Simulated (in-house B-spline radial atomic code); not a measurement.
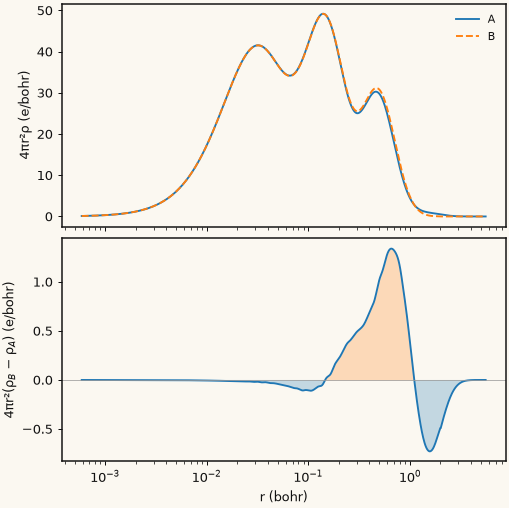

Se⁸⁺ (Z = 34, 26 electrons) was computed in two configurations: [Ar] 3d7 4d1 (high spin); [Ar] 3d8 (high spin). All numbers are computed, not measured: non-relativistic PBE, spin-polarised, spherical fractional occupations, point nucleus, basis-set limit (an in-house B-spline radial code).

The plot shows both radial densities and the radial density of run B less that of run A; on the logarithmic r axis, areas aren't charges.

> Which run is A and which is B? Where does the charge move?

A is [Ar] 3d7 4d1 (high spin); B is [Ar] 3d8 (high spin). B holds 0.73 electrons more than A where the difference is positive (most at r = 0.66 bohr) and 0.73 electrons fewer where it is negative (most at r = 1.6 bohr), with no net change. The energy of B less that of A is −124.4 eV.

Cost: of two timed runs behind this, the shorter took 0.06 s of wall time and the longer 0.07 s, on one thread (processor not recorded).
